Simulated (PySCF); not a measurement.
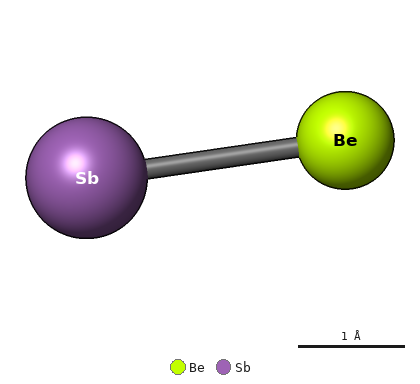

A diatomic species, drawn at its HF/3-21G (UHF) bond length. Charge 0, quartet. Singly occupied orbitals: π↑↑ σ↑. Program: PySCF 2.14.0; non-relativistic.

Give the equilibrium distance, the harmonic wavenumber and the dissociation energy to ground-configuration atoms with CCSD(T)/3-21G (UHF); HF/3-21G (UHF); PW91/3-21G (UKS); r2SCAN/3-21G (UKS).

The species is BeSb.

| level | r_e (Å) | ω_e (cm⁻¹) | D_e (eV) |
| --- | --- | --- | --- |
| CCSD(T)/3-21G (UHF) | 2.529 | 314 | 0.15 |
| HF/3-21G (UHF) | 2.482 | 376 | 0.35 |
| PW91/3-21G (UKS) | 2.448 | 416 | 1.18 |
| r2SCAN/3-21G (UKS) | 2.449 | 419 | 1.16 |
